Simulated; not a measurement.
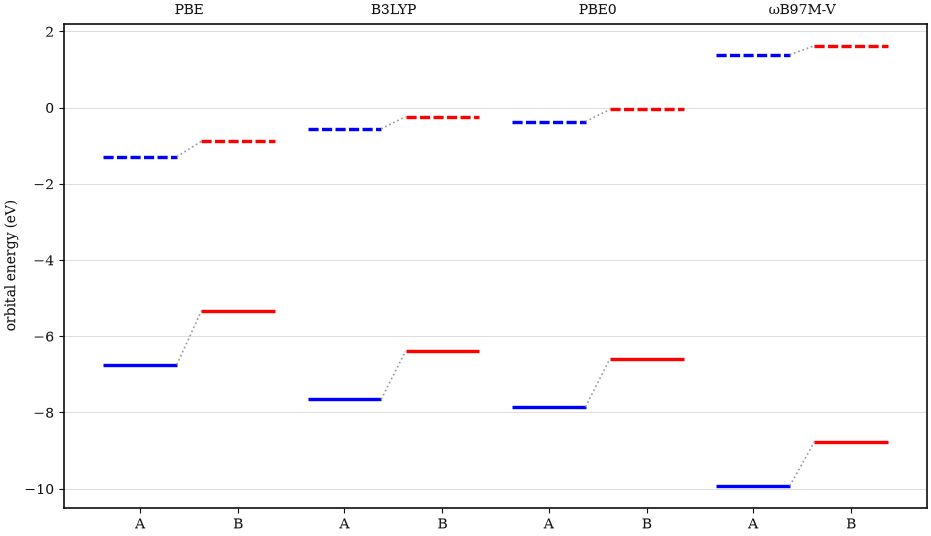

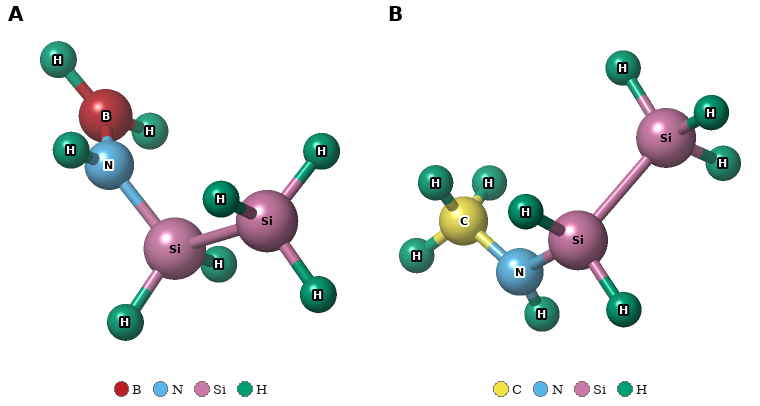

One change: A, BSi₂NH₈ (SMILES BN[SiH2][SiH3]), becomes B, CH₉NSi₂ (SMILES CN[SiH2][SiH3]). BH₂ on N is replaced by CH₃. HOMO (solid) and LUMO (dashed) computed in def2-TZVPP at PBE0-D4/def2-TZVP geometries, both minima by their frequencies, gas phase. Empty levels above zero depend strongly on the basis.

**What does the change do to HOMO and LUMO?**

PBE: the HOMO rises by 1.41 eV, the LUMO rises by 0.40 eV, and the separation goes from 5.46 to 4.45 eV. B3LYP: the HOMO rises by 1.27 eV, the LUMO rises by 0.32 eV, and the separation goes from 7.10 to 6.15 eV. PBE0: the HOMO rises by 1.27 eV, the LUMO rises by 0.32 eV, and the separation goes from 7.49 to 6.54 eV. ωB97M-V: the HOMO rises by 1.15 eV, the LUMO rises by 0.24 eV, and the separation goes from 11.31 to 10.40 eV.

**Do the functionals agree on the effect?**

They agree on the direction for both levels; the HOMO shift lies between 1.15 and 1.41 eV and the LUMO shift between 0.24 and 0.40 eV, while the separations themselves differ by up to 5.9 eV between functionals.

Note: one conformer of each flexible molecule.
